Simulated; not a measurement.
# Te on the Au(110) surface

Te atoms on one face of an Au(110) slab of five planes, one for every four atoms of the outermost plane. The atoms were relaxed with PBE. Deeper planes are drawn paler.

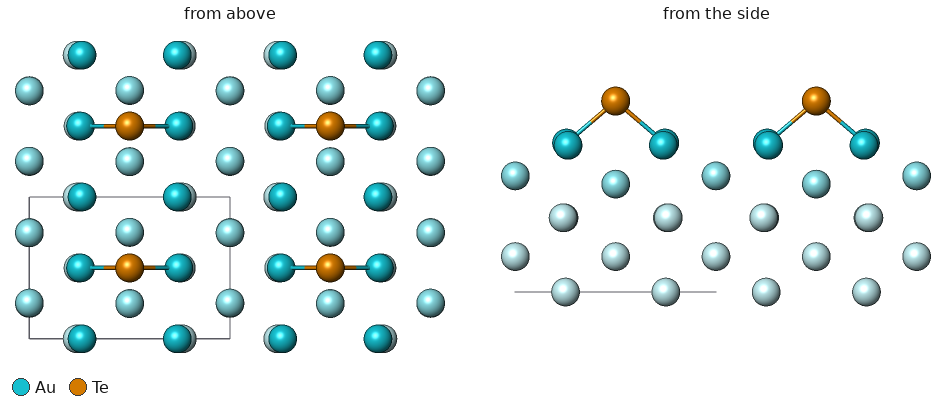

Each Te sits on a bridge between two atoms, 1.75 Å above the outermost plane of Au, with Te–Au distances of 2.63 Å. Whether another site would be lower in energy isn't told by this run.

Measured cost: 10 min on 4 threads of Arm Neoverse V1, shared host (relaxation of atoms and DOS, PBE, TeAu20, 21 atoms, k-mesh 4×5×1, cutoff 420 eV).
